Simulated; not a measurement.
**Molecular dynamics of HfCl$_{2}$F$_{2}$ (part 1 of 3)**

The run: molecular dynamics of HfCl$_{2}$F$_{2}$. Method and program: RKS PBE/def2-SVP.

It belongs to a series of runs on one base structure; here: dynamics from the last frame of an earlier run. Figures and captions count atoms from 1; the log counts them from 0 in places.

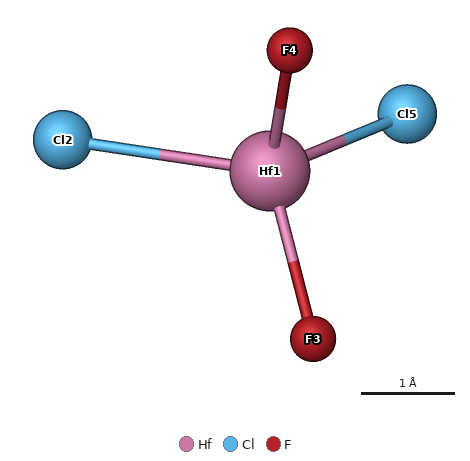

*The structure as given in the input (ball-and-stick view, seen at a tilt; atoms are numbered from 1 in the order of the input). Sticks mark near contacts.*

Bond lengths as drawn: Cl–Hf 2.30 to 2.36 Å and F–Hf 1.97 Å.

### The input
```yaml
crystal:
  periodic: [false, false, false]
  atoms:
    - { symbol: Hf, position_ang: [-0.056289, -0.053637, -0.019128] }
    - { symbol: Cl, position_ang: [-0.750588, 0.400472, 2.195246] }
    - { symbol: F, position_ang: [1.870491, 0.150315, -0.383503] }
    - { symbol: F, position_ang: [-1.13406, 1.225228, -1.066094] }
    - { symbol: Cl, position_ang: [-0.68467, -2.148507, -0.729927] }
basis:
  gaussian: { orbitals: def2-SVP }
hamiltonian:
  xc: pbe
md:
  timestep: 1.0
  n_steps: 150
  ensemble: nve
  temperature: 400.0
  initial_velocities: maxwell_boltzmann
  seed: 827161
```

Run on 1 thread of Arm Neoverse V2, 24 GiB of memory available, shared host.

Command:
```bash
dft run input.yaml --threads 1 --pin off --max-ram 2048MiB --backend cpu --events-out ev --progress --plain --runs-dir out
```

### What the program printed
```
Engine: dft, aarch64-unknown-linux-gnu
Functional definition: PBE
  parameter kappa = 0.804
  parameter beta = 0.06672455060314922
  exchange = pbe_x(kappa = kappa, mu = beta*pi^2/3)
  correlation = pbe_c(beta = beta)
1000 factors; their error is unknown
mean field evaluation 1: about -31763.5096 eV, gradient 5.1e1 eV
mean field evaluation 2: about -31672.3398 eV, gradient 2.4e2 eV
mean field evaluation 4: about -31767.7921 eV, gradient 1.1e1 eV
mean field evaluation 8: about -31768.0162 eV, gradient 1.3e-1 eV
mean field evaluation 16: about -31767.9270 eV, gradient 8.2e-4 eV
mean field -31767.92696649 eV, -1167.4497829442 hartree, gradient 3.2e-5 eV, S^2 0.000000; 0 other end points of the search recorded, 0 dependent functions left out
the calculation of the forces begins
reference -31767.92703795 eV, -1167.4497855703 hartree; 32, 32 occupied and 64, 64 virtual orbitals, 1000 factors
md step     0: t =     0.00 fs  T =   400.0 K  F+E_penalty+E_count = -31767.92696649 eV  E_kin = 0.155112 eV  conserved = -31767.77185449 eV  (28 SCF iters)
these checks for a lower state are left out or cut short: starts, cluster_reference, orbital_swaps, neighbouring_geometries, increment
1000 factors; their error is unknown
mean field -31767.93535503 eV, -1167.4500912175 hartree, gradient 1.0e-5 eV, S^2 0.000000; 0 other end points of the search recorded, 0 dependent functions left out
the calculation of the forces begins
reference -31767.93542641 eV, -1167.4500938404 hartree; 32, 32 occupied and 64, 64 virtual orbitals, 1000 factors
md step     1: t =     1.00 fs  T =   421.5 K  F+E_penalty+E_count = -31767.93535503 eV  E_kin = 0.163468 eV  conserved = -31767.77188723 eV  (33 SCF iters)
[... from here on the SCF iterations and repeated set-up lines of each step are left out, up to the last step ...]
md step     2: t =     2.00 fs  T =   444.2 K  F+E_penalty+E_count = -31767.94417955 eV  E_kin = 0.172254 eV  conserved = -31767.77192509 eV  (32 SCF iters)
md step     3: t =     3.00 fs  T =   466.5 K  F+E_penalty+E_count = -31767.95286194 eV  E_kin = 0.180896 eV  conserved = -31767.77196579 eV  (32 SCF iters)
md step     4: t =     4.00 fs  T =   486.8 K  F+E_penalty+E_count = -31767.96078473 eV  E_kin = 0.188777 eV  conserved = -31767.77200753 eV  (31 SCF iters)
md step     5: t =     5.00 fs  T =   503.6 K  F+E_penalty+E_count = -31767.96732769 eV  E_kin = 0.195281 eV  conserved = -31767.77204687 eV  (31 SCF iters)
md step     6: t =     6.00 fs  T =   515.3 K  F+E_penalty+E_count = -31767.97191544 eV  E_kin = 0.199835 eV  conserved = -31767.77208070 eV  (31 SCF iters)
md step     7: t =     7.00 fs  T =   520.8 K  F+E_penalty+E_count = -31767.97406717 eV  E_kin = 0.201961 eV  conserved = -31767.77210567 eV  (31 SCF iters)
md step     8: t =     8.00 fs  T =   519.2 K  F+E_penalty+E_count = -31767.97344745 eV  E_kin = 0.201329 eV  conserved = -31767.77211878 eV  (31 SCF iters)
md step     9: t =     9.00 fs  T =   510.1 K  F+E_penalty+E_count = -31767.96991133 eV  E_kin = 0.197793 eV  conserved = -31767.77211790 eV  (31 SCF iters)
md step    10: t =    10.00 fs  T =   493.7 K  F+E_penalty+E_count = -31767.96353663 eV  E_kin = 0.191435 eV  conserved = -31767.77210193 eV  (31 SCF iters)
md step    11: t =    11.00 fs  T =   470.8 K  F+E_penalty+E_count = -31767.95463824 eV  E_kin = 0.182567 eV  conserved = -31767.77207127 eV  (31 SCF iters)
md step    12: t =    12.00 fs  T =   442.9 K  F+E_penalty+E_count = -31767.94375917 eV  E_kin = 0.171731 eV  conserved = -31767.77202805 eV  (31 SCF iters)
md step    13: t =    13.00 fs  T =   411.7 K  F+E_penalty+E_count = -31767.93163545 eV  E_kin = 0.159659 eV  conserved = -31767.77197606 eV  (31 SCF iters)
md step    14: t =    14.00 fs  T =   379.6 K  F+E_penalty+E_count = -31767.91913577 eV  E_kin = 0.147215 eV  conserved = -31767.77192040 eV  (31 SCF iters)
md step    15: t =    15.00 fs  T =   348.9 K  F+E_penalty+E_count = -31767.90718108 eV  E_kin = 0.135314 eV  conserved = -31767.77186685 eV  (31 SCF iters)
md step    16: t =    16.00 fs  T =   321.9 K  F+E_penalty+E_count = -31767.89665387 eV  E_kin = 0.124833 eV  conserved = -31767.77182104 eV  (31 SCF iters)
md step    17: t =    17.00 fs  T =   300.5 K  F+E_penalty+E_count = -31767.88831047 eV  E_kin = 0.116523 eV  conserved = -31767.77178752 eV  (31 SCF iters)
md step    18: t =    18.00 fs  T =   286.1 K  F+E_penalty+E_count = -31767.88271019 eV  E_kin = 0.110941 eV  conserved = -31767.77176902 eV  (48 SCF iters)
md step    19: t =    19.00 fs  T =   279.6 K  F+E_penalty+E_count = -31767.88017187 eV  E_kin = 0.108406 eV  conserved = -31767.77176607 eV  (31 SCF iters)
md step    20: t =    20.00 fs  T =   281.1 K  F+E_penalty+E_count = -31767.88076366 eV  E_kin = 0.108986 eV  conserved = -31767.77177722 eV  (31 SCF iters)
md step    21: t =    21.00 fs  T =   290.2 K  F+E_penalty+E_count = -31767.88432348 eV  E_kin = 0.112524 eV  conserved = -31767.77179955 eV  (31 SCF iters)
md step    22: t =    22.00 fs  T =   306.0 K  F+E_penalty+E_count = -31767.89050251 eV  E_kin = 0.118673 eV  conserved = -31767.77182945 eV  (31 SCF iters)
md step    23: t =    23.00 fs  T =   327.4 K  F+E_penalty+E_count = -31767.89881972 eV  E_kin = 0.126956 eV  conserved = -31767.77186346 eV  (31 SCF iters)
md step    24: t =    24.00 fs  T =   352.8 K  F+E_penalty+E_count = -31767.90871566 eV  E_kin = 0.136817 eV  conserved = -31767.77189878 eV  (31 SCF iters)
md step    25: t =    25.00 fs  T =   380.8 K  F+E_penalty+E_count = -31767.91959705 eV  E_kin = 0.147663 eV  conserved = -31767.77193366 eV  (31 SCF iters)
md step    26: t =    26.00 fs  T =   409.8 K  F+E_penalty+E_count = -31767.93086776 eV  E_kin = 0.158901 eV  conserved = -31767.77196674 eV  (31 SCF iters)
md step    27: t =    27.00 fs  T =   438.3 K  F+E_penalty+E_count = -31767.94194975 eV  E_kin = 0.169952 eV  conserved = -31767.77199762 eV  (31 SCF iters)
md step    28: t =    28.00 fs  T =   464.9 K  F+E_penalty+E_count = -31767.95229509 eV  E_kin = 0.180269 eV  conserved = -31767.77202576 eV  (31 SCF iters)
md step    29: t =    29.00 fs  T =   488.3 K  F+E_penalty+E_count = -31767.96139726 eV  E_kin = 0.189347 eV  conserved = -31767.77205047 eV  (31 SCF iters)
md step    30: t =    30.00 fs  T =   507.3 K  F+E_penalty+E_count = -31767.96880404 eV  E_kin = 0.196733 eV  conserved = -31767.77207075 eV  (31 SCF iters)
md step    31: t =    31.00 fs  T =   521.0 K  F+E_penalty+E_count = -31767.97413451 eV  E_kin = 0.202049 eV  conserved = -31767.77208561 eV  (31 SCF iters)
md step    32: t =    32.00 fs  T =   528.7 K  F+E_penalty+E_count = -31767.97709816 eV  E_kin = 0.205004 eV  conserved = -31767.77209373 eV  (31 SCF iters)
md step    33: t =    33.00 fs  T =   529.7 K  F+E_penalty+E_count = -31767.97751520 eV  E_kin = 0.205421 eV  conserved = -31767.77209405 eV  (31 SCF iters)
md step    34: t =    34.00 fs  T =   524.1 K  F+E_penalty+E_count = -31767.97533312 eV  E_kin = 0.203247 eV  conserved = -31767.77208578 eV  (32 SCF iters)
md step    35: t =    35.00 fs  T =   512.1 K  F+E_penalty+E_count = -31767.97063743 eV  E_kin = 0.198568 eV  conserved = -31767.77206914 eV  (32 SCF iters)
md step    36: t =    36.00 fs  T =   494.1 K  F+E_penalty+E_count = -31767.96365171 eV  E_kin = 0.191607 eV  conserved = -31767.77204466 eV  (32 SCF iters)
md step    37: t =    37.00 fs  T =   471.2 K  F+E_penalty+E_count = -31767.95472865 eV  E_kin = 0.182715 eV  conserved = -31767.77201349 eV  (32 SCF iters)
md step    38: t =    38.00 fs  T =   444.5 K  F+E_penalty+E_count = -31767.94433118 eV  E_kin = 0.172354 eV  conserved = -31767.77197731 eV  (32 SCF iters)
md step    39: t =    39.00 fs  T =   415.4 K  F+E_penalty+E_count = -31767.93300592 eV  E_kin = 0.161068 eV  conserved = -31767.77193784 eV  (32 SCF iters)
md step    40: t =    40.00 fs  T =   385.4 K  F+E_penalty+E_count = -31767.92135273 eV  E_kin = 0.149455 eV  conserved = -31767.77189759 eV  (32 SCF iters)
md step    41: t =    41.00 fs  T =   356.2 K  F+E_penalty+E_count = -31767.90999037 eV  E_kin = 0.138131 eV  conserved = -31767.77185902 eV  (32 SCF iters)
md step    42: t =    42.00 fs  T =   329.3 K  F+E_penalty+E_count = -31767.89952151 eV  E_kin = 0.127698 eV  conserved = -31767.77182327 eV  (32 SCF iters)
md step    43: t =    43.00 fs  T =   306.1 K  F+E_penalty+E_count = -31767.89050338 eV  E_kin = 0.118711 eV  conserved = -31767.77179246 eV  (32 SCF iters)
md step    44: t =    44.00 fs  T =   287.9 K  F+E_penalty+E_count = -31767.88341796 eV  E_kin = 0.111650 eV  conserved = -31767.77176828 eV  (31 SCF iters)
md step    45: t =    45.00 fs  T =   275.7 K  F+E_penalty+E_count = -31767.87864738 eV  E_kin = 0.106896 eV  conserved = -31767.77175155 eV  (31 SCF iters)
md step    46: t =    46.00 fs  T =   270.0 K  F+E_penalty+E_count = -31767.87645560 eV  E_kin = 0.104712 eV  conserved = -31767.77174339 eV  (32 SCF iters)
md step    47: t =    47.00 fs  T =   271.4 K  F+E_penalty+E_count = -31767.87697309 eV  E_kin = 0.105229 eV  conserved = -31767.77174445 eV  (31 SCF iters)
md step    48: t =    48.00 fs  T =   279.6 K  F+E_penalty+E_count = -31767.88018726 eV  E_kin = 0.108432 eV  conserved = -31767.77175487 eV  (31 SCF iters)
md step    49: t =    49.00 fs  T =   294.4 K  F+E_penalty+E_count = -31767.88593872 eV  E_kin = 0.114164 eV  conserved = -31767.77177467 eV  (51 SCF iters)
md step    50: t =    50.00 fs  T =   314.9 K  F+E_penalty+E_count = -31767.89392222 eV  E_kin = 0.122119 eV  conserved = -31767.77180327 eV  (31 SCF iters)
md step    51: t =    51.00 fs  T =   340.0 K  F+E_penalty+E_count = -31767.90369511 eV  E_kin = 0.131855 eV  conserved = -31767.77184012 eV  (32 SCF iters)
md step    52: t =    52.00 fs  T =   368.3 K  F+E_penalty+E_count = -31767.91469108 eV  E_kin = 0.142807 eV  conserved = -31767.77188370 eV  (31 SCF iters)
md step    53: t =    53.00 fs  T =   397.9 K  F+E_penalty+E_count = -31767.92624327 eV  E_kin = 0.154311 eV  conserved = -31767.77193224 eV  (31 SCF iters)
md step    54: t =    54.00 fs  T =   427.1 K  F+E_penalty+E_count = -31767.93761453 eV  E_kin = 0.165631 eV  conserved = -31767.77198329 eV  (31 SCF iters)
md step    55: t =    55.00 fs  T =   453.9 K  F+E_penalty+E_count = -31767.94803691 eV  E_kin = 0.176003 eV  conserved = -31767.77203382 eV  (31 SCF iters)
md step    56: t =    56.00 fs  T =   476.2 K  F+E_penalty+E_count = -31767.95675987 eV  E_kin = 0.184680 eV  conserved = -31767.77208027 eV  (31 SCF iters)
md step    57: t =    57.00 fs  T =   492.5 K  F+E_penalty+E_count = -31767.96310603 eV  E_kin = 0.190987 eV  conserved = -31767.77211876 eV  (31 SCF iters)
md step    58: t =    58.00 fs  T =   501.3 K  F+E_penalty+E_count = -31767.96653117 eV  E_kin = 0.194386 eV  conserved = -31767.77214552 eV  (31 SCF iters)
md step    59: t =    59.00 fs  T =   501.6 K  F+E_penalty+E_count = -31767.96668261 eV  E_kin = 0.194525 eV  conserved = -31767.77215714 eV  (31 SCF iters)
md step    60: t =    60.00 fs  T =   493.3 K  F+E_penalty+E_count = -31767.96344963 eV  E_kin = 0.191298 eV  conserved = -31767.77215134 eV  (31 SCF iters)
md step    61: t =    61.00 fs  T =   476.7 K  F+E_penalty+E_count = -31767.95699735 eV  E_kin = 0.184870 eV  conserved = -31767.77212700 eV  (31 SCF iters)
md step    62: t =    62.00 fs  T =   453.1 K  F+E_penalty+E_count = -31767.94777874 eV  E_kin = 0.175693 eV  conserved = -31767.77208538 eV  (31 SCF iters)
md step    63: t =    63.00 fs  T =   424.2 K  F+E_penalty+E_count = -31767.93651642 eV  E_kin = 0.164487 eV  conserved = -31767.77202957 eV  (31 SCF iters)
md step    64: t =    64.00 fs  T =   392.5 K  F+E_penalty+E_count = -31767.92415297 eV  E_kin = 0.152189 eV  conserved = -31767.77196410 eV  (31 SCF iters)
md step    65: t =    65.00 fs  T =   360.7 K  F+E_penalty+E_count = -31767.91177211 eV  E_kin = 0.139876 eV  conserved = -31767.77189582 eV  (31 SCF iters)
md step    66: t =    66.00 fs  T =   331.8 K  F+E_penalty+E_count = -31767.90049407 eV  E_kin = 0.128662 eV  conserved = -31767.77183202 eV  (31 SCF iters)
md step    67: t =    67.00 fs  T =   308.4 K  F+E_penalty+E_count = -31767.89136193 eV  E_kin = 0.119582 eV  conserved = -31767.77177960 eV  (31 SCF iters)
md step    68: t =    68.00 fs  T =   292.7 K  F+E_penalty+E_count = -31767.88523454 eV  E_kin = 0.113490 eV  conserved = -31767.77174421 eV  (31 SCF iters)
md step    69: t =    69.00 fs  T =   286.2 K  F+E_penalty+E_count = -31767.88270112 eV  E_kin = 0.110973 eV  conserved = -31767.77172848 eV  (31 SCF iters)
md step    70: t =    70.00 fs  T =   289.6 K  F+E_penalty+E_count = -31767.88403330 eV  E_kin = 0.112300 eV  conserved = -31767.77173310 eV  (31 SCF iters)
md step    71: t =    71.00 fs  T =   302.8 K  F+E_penalty+E_count = -31767.88917555 eV  E_kin = 0.117419 eV  conserved = -31767.77175610 eV  (31 SCF iters)
md step    72: t =    72.00 fs  T =   324.9 K  F+E_penalty+E_count = -31767.89777424 eV  E_kin = 0.125980 eV  conserved = -31767.77179379 eV  (31 SCF iters)
md step    73: t =    73.00 fs  T =   354.3 K  F+E_penalty+E_count = -31767.90923423 eV  E_kin = 0.137393 eV  conserved = -31767.77184127 eV  (31 SCF iters)
md step    74: t =    74.00 fs  T =   389.1 K  F+E_penalty+E_count = -31767.92279144 eV  E_kin = 0.150898 eV  conserved = -31767.77189389 eV  (31 SCF iters)
md step    75: t =    75.00 fs  T =   427.1 K  F+E_penalty+E_count = -31767.93758671 eV  E_kin = 0.165639 eV  conserved = -31767.77194746 eV  (31 SCF iters)
md step    76: t =    76.00 fs  T =   466.1 K  F+E_penalty+E_count = -31767.95273269 eV  E_kin = 0.180734 eV  conserved = -31767.77199847 eV  (31 SCF iters)
md step    77: t =    77.00 fs  T =   503.7 K  F+E_penalty+E_count = -31767.96736885 eV  E_kin = 0.195324 eV  conserved = -31767.77204482 eV  (31 SCF iters)
md step    78: t =    78.00 fs  T =   538.0 K  F+E_penalty+E_count = -31767.98070165 eV  E_kin = 0.208617 eV  conserved = -31767.77208463 eV  (31 SCF iters)
md step    79: t =    79.00 fs  T =   567.1 K  F+E_penalty+E_count = -31767.99203669 eV  E_kin = 0.219920 eV  conserved = -31767.77211635 eV  (31 SCF iters)
md step    80: t =    80.00 fs  T =   589.7 K  F+E_penalty+E_count = -31768.00080485 eV  E_kin = 0.228666 eV  conserved = -31767.77213879 eV  (30 SCF iters)
md step    81: t =    81.00 fs  T =   604.5 K  F+E_penalty+E_count = -31768.00658292 eV  E_kin = 0.234432 eV  conserved = -31767.77215122 eV  (31 SCF iters)
md step    82: t =    82.00 fs  T =   611.1 K  F+E_penalty+E_count = -31768.00910784 eV  E_kin = 0.236955 eV  conserved = -31767.77215329 eV  (49 SCF iters)
md step    83: t =    83.00 fs  T =   609.0 K  F+E_penalty+E_count = -31768.00828459 eV  E_kin = 0.236140 eV  conserved = -31767.77214480 eV  (31 SCF iters)
md step    84: t =    84.00 fs  T =   598.4 K  F+E_penalty+E_count = -31768.00418813 eV  E_kin = 0.232062 eV  conserved = -31767.77212633 eV  (32 SCF iters)
md step    85: t =    85.00 fs  T =   580.1 K  F+E_penalty+E_count = -31767.99705660 eV  E_kin = 0.224958 eV  conserved = -31767.77209866 eV  (32 SCF iters)
md step    86: t =    86.00 fs  T =   555.0 K  F+E_penalty+E_count = -31767.98727870 eV  E_kin = 0.215215 eV  conserved = -31767.77206321 eV  (32 SCF iters)
md step    87: t =    87.00 fs  T =   524.4 K  F+E_penalty+E_count = -31767.97537347 eV  E_kin = 0.203352 eV  conserved = -31767.77202156 eV  (32 SCF iters)
md step    88: t =    88.00 fs  T =   489.9 K  F+E_penalty+E_count = -31767.96196390 eV  E_kin = 0.189988 eV  conserved = -31767.77197574 eV  (32 SCF iters)
md step    89: t =    89.00 fs  T =   453.4 K  F+E_penalty+E_count = -31767.94774442 eV  E_kin = 0.175817 eV  conserved = -31767.77192779 eV  (32 SCF iters)
md step    90: t =    90.00 fs  T =   416.6 K  F+E_penalty+E_count = -31767.93344630 eV  E_kin = 0.161566 eV  conserved = -31767.77188031 eV  (32 SCF iters)
```

Run time: the PBE/def2-SVP dynamics run behind this (5 atoms in its input) took 8.5 min of wall time on one thread of Arm Neoverse V2. The machine was shared with other jobs. The program was a development build.
